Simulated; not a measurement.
# Ti₂CF₂: phonon dispersion

A single layer of Ti₂CF₂ with a hexagonal cell, 4.7 Å from its lowest to its highest nuclei; a = 3.017 Å in the plane. Frequencies computed with PBEsol by linear response on a 4 × 4 × 1 mesh of wavevectors (a plane-wave cutoff of 420 eV and 20 × 20 × 1 k-points). The density of states beside it is slightly smoothed.

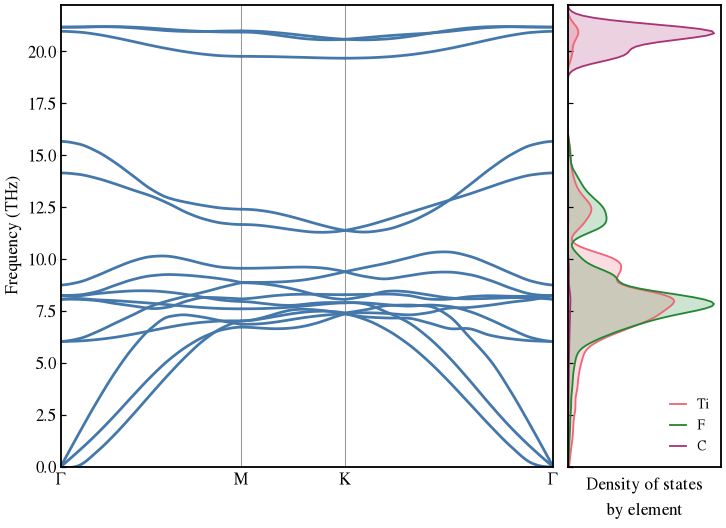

## Exercises

1. How many atoms does the primitive cell hold, judging by the number of branches?
2. What is the widest gap in the spectrum on these lines?
3. What is the highest frequency on the path, in THz and in cm⁻¹?

## Answers

1. Five: there are 15 branches, three for each atom.
2. It runs from 15.67 to 19.68 THz, with 12 branches below it.
3. 21.20 THz, which is 707 cm⁻¹.

Run time: 12 min on 8 threads of Arm Neoverse V2, shared host (DFPT phonons, PBEsol, Ti2CF2, 5 atoms, k-mesh 20×20×1, cutoff 420 eV, q-mesh 4×4×1).
